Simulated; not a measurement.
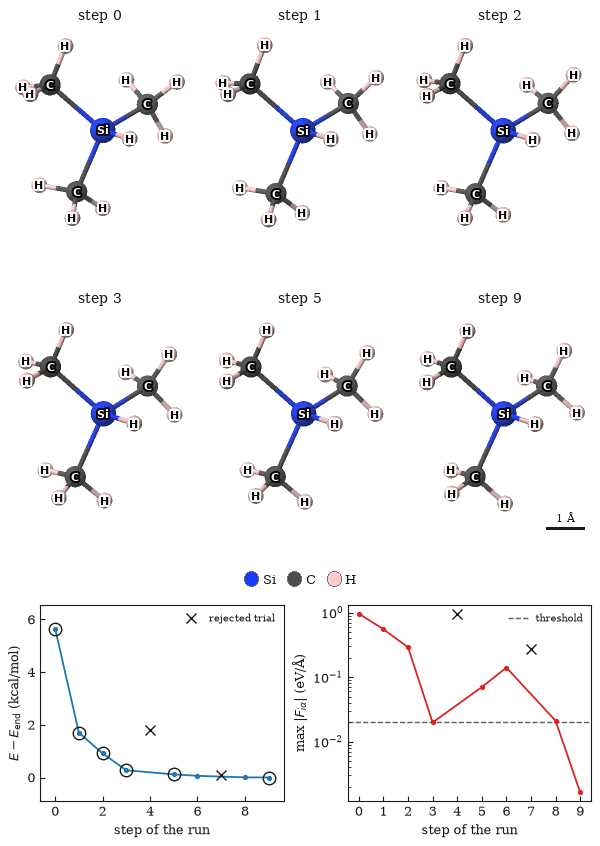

Frames of a relaxation of C3H10Si, marked on the history of the run. The picture is a ball-and-stick view, seen from a free direction.

The run prepares the start of a later molecular dynamics calculation, from a guessed geometry.

Theory: RKS PBE-D4/6-31G. (no spin polarisation; force threshold 0.02 eV/Å; at most 40 steps)

What happens along the run?

Answer. The atom that moves furthest after the best rigid fit is an H atom (0.59 Å). By element the largest moves are H 0.59 Å, C 0.15 Å, Si 0.04 Å. Near-neighbour distances that change, for instance: H–Si 1.459 → 1.525 Å, C–Si 1.870 → 1.922 Å, C–H 1.110 → 1.104 Å. Among other motions, groups turn about C–Si by about 35°, C–Si by about 30°. Over 7 accepted moves (9 points after the start) the energy falls by 5.65 kcal/mol. Largest force component: 0.96 eV/Å at the start, 0.0016 eV/Å at the end. The line search rejected the trial steps at points 4, 7 of the run, counted from 0. The forces were under the threshold at step 3 (counted from 0), but the run went on from there. Cost: 27 s on 1 thread of Arm Neoverse V2, on a shared host, peak memory 0.12 GiB. From step 0 to 1: H atoms move most (0.14 Å), energy −3.95 kcal/mol. From step 1 to 2: H atoms move most (0.12 Å), energy −0.79 kcal/mol. From step 2 to 3: an H atom moves most (0.19 Å), energy −0.64 kcal/mol. From step 3 to 5: an H atom moves most (0.09 Å), energy −0.16 kcal/mol. From step 5 to 9: an H atom moves most (0.13 Å), energy −0.12 kcal/mol.

Limits of the set-up: the basis has no polarisation functions, which atoms past neon need.
